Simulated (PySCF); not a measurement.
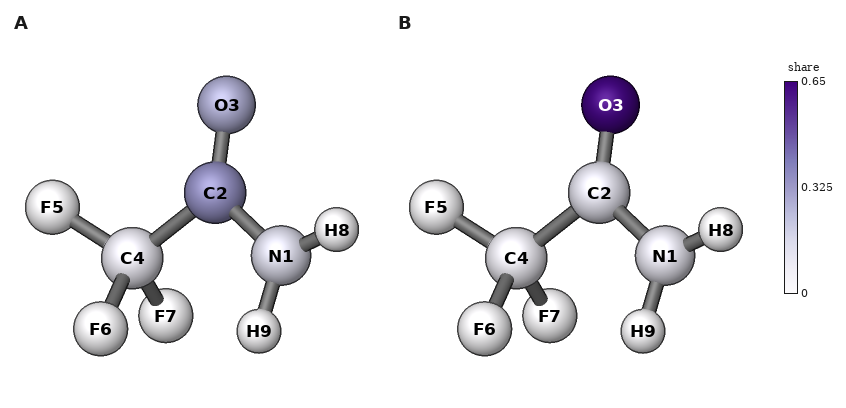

Each panel colours the atoms by their Löwdin share in one orbital (up to four of the largest shares; other atoms are shown as zero). Geometry: a frame of a GFN2-xTB molecular-dynamics simulation, not a minimum. Method: PBE0/def2-SVPD (PySCF 2.14.0).

The panels show the HOMO, LUMO, in some order. Which is which?

A: LUMO, −0.97 eV; C2 0.35, O3 0.28, N1 0.14, C4 0.09
B: HOMO, −8.74 eV; O3 0.64, C2 0.11, N1 0.10, C4 0.07

The TDDFT PBE0/def2-SVPD run behind this (9 atoms in its input) took 43 s of wall time on one thread (processor not recorded).
